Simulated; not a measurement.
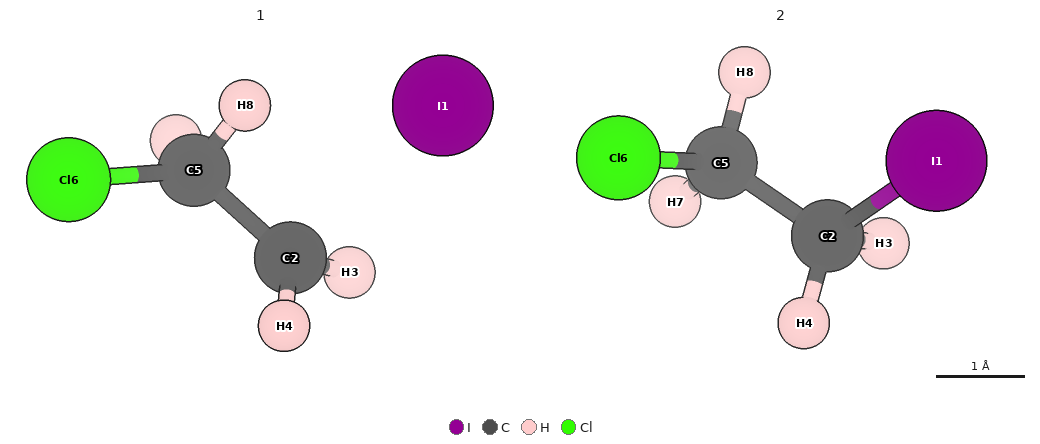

Two geometries of C2H4ClI (started from a transition state, displaced along its imaginary mode), drawn at one scale. One is the start of a relaxation, the other its converged end. Style: ball-and-stick. Shown from a free direction.

Theory: RKS PBE0-D4/def2-TZVP. Settings: force threshold 0.005 eV/Å; at most 200 steps.

Q: Which of the two is the end point?

A: Structure 2 is the relaxed one. Over 12 geometry steps the energy falls by 188.8 kJ/mol. Largest force component: 2.1 eV/Å at the start, 0.0014 eV/Å at the end. H8 moves most after the best rigid fit: 0.81 Å. By element the largest moves are H 0.81 Å, I 0.76 Å, Cl 0.53 Å, C 0.34 Å. Among the contacts that change: I1–H8 2.503 → 3.179 Å, I1–C2 2.791 → 2.138 Å, I1–C5 3.303 → 3.063 Å, C5–H8 1.036 → 1.089 Å. New bonds form, among them: I1–C2 (2.79 → 2.14 Å). Bond angles that change, for instance: C2–C5–H8 90.5° → 111.9°, H4–C2–C5 121.3° → 111.9°, C2–C5–H7 118.2° → 109.1°. The run took 20 s on 4 threads of Intel Xeon 6975P-C, with other jobs on the host.
